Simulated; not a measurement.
The input:

```
crystal:
  lattice:
    - [5.7671335997, 0.0, 0.0]
    - [-2.8835667999, 4.9944842044, 0.0]
    - [0.0, 0.0, 27.3607177731]
  atoms:
    - { symbol: Al, position: [0.8305608497, 0.1694391503, 0.2756515924] }
    - { symbol: Al, position: [0.8305608497, 0.6611216994, 0.2756515924] }
    - { symbol: Al, position: [0.3388783006, 0.1694391503, 0.2756515924] }
    - { symbol: Eu, position: [0.3333333333, 0.6666666667, 0.3326988509], spin: 7.66 }
    - { symbol: Al, position: [0.6666666667, 0.3333333333, 0.361344629] }
    - { symbol: Eu, position: [0.0, 0.0, 0.3831692472], spin: 7.7 }
    - { symbol: Al, position: [0.4997444977, 0.5002555023, 0.4457646002] }
    - { symbol: Al, position: [0.4997444977, -0.0005110046, 0.4457646002] }
    - { symbol: Al, position: [0.0005110046, 0.5002555023, 0.4457646002] }
    - { symbol: Eu, position: [0.0, 0.0, 0.5107676883], spin: 7.7 }
    - { symbol: Al, position: [0.3333333333, 0.6666666667, 0.5326837391] }
    - { symbol: Eu, position: [0.6666666667, 0.3333333333, 0.5536236895], spin: 7.7 }
    - { symbol: Al, position: [0.1673720845, 0.8326279155, 0.6188343687] }
    - { symbol: Al, position: [0.1673720845, 0.3347441689, 0.6188343687] }
    - { symbol: Al, position: [0.6652558311, 0.8326279155, 0.6188343687] }
    - { symbol: Eu, position: [0.6666666667, 0.3333333333, 0.6818887711], spin: 7.71 }
    - { symbol: Al, position: [0.0, 0.0, 0.7014010161] }
    - { symbol: Eu, position: [0.3333333333, 0.6666666667, 0.7280554984], spin: 7.74 }
basis:
  ecutwfc: 420
kpoints:
  mp_grid: { grid: [6, 6, 1] }
  band_path:
    path:
      - [0.5, 0, 0]
      - [0, 0, 0]
      - [0.3333333333333, 0.3333333333333, 0]
      - [0.5, 0, 0]
    npoints: 12
hamiltonian:
  xc: pbe
  hubbard: { sites: [{ species: Eu, l: f, u_eff: 6.0 }] }
scf:
  occupations: { method: gaussian, width: 0.1 }
  lower_state_search: "off"
  n_extra_bands: 72
output:
  forces: true
  eigenvalues: true
  hubbard: { sites: [{ species: Eu, l: f }] }
  populations: true
  fatbands: true
  write_density: true
  write_potential: true
  elf: true
  volumetric_format: npy
magnetization:
  spin_polarized: true
efield:
  axis: 3
  dipole_correction: true
  ramp_width: 0.04
checkpoint:
  read: start.run
  write: ck
  compress: false
  write_wavefunctions: false
  write_every: 100000
```

Run as:
```bash
dft run input.yaml --threads 4 --pin off --max-ram 10240MiB --backend cpu --events-out ev --progress --plain --runs-dir out
```

What does the potential across the slab give for the work function?

The work function is 2.69 eV at the right face and 4.29 eV at the left. The vacuum level is 1.60 eV higher at the left than at the right, so the slab carries a dipole along its normal; the ramp in the vacuum, at or near the edge of the plot, is the dipole correction that keeps each side flat. The outermost atoms are 12.4 Å apart, which leaves 15.0 Å of vacuum in a cell 27.4 Å high.

The run may have settled in a state above the lowest, so this need not be the ground state. Spin-orbit coupling is left out, which matters for Eu.

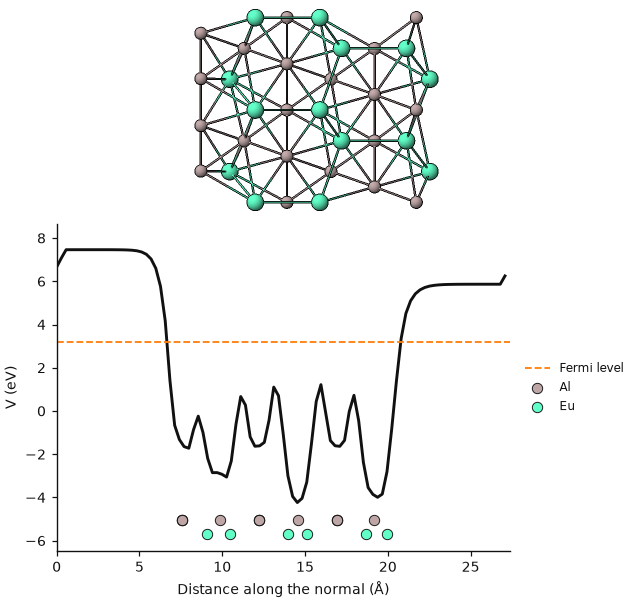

Plane-averaged electrostatic potential energy of an electron across the slab; circles at the bottom mark the heights of the atoms. The structure is drawn too.

Cost: the PBE+U single point behind this (18 atoms in its input) took 9.8 min of wall time on 4 threads of Arm Neoverse V2, with a peak memory of 7.4 GiB. The host was shared with other jobs. The program was a development build.
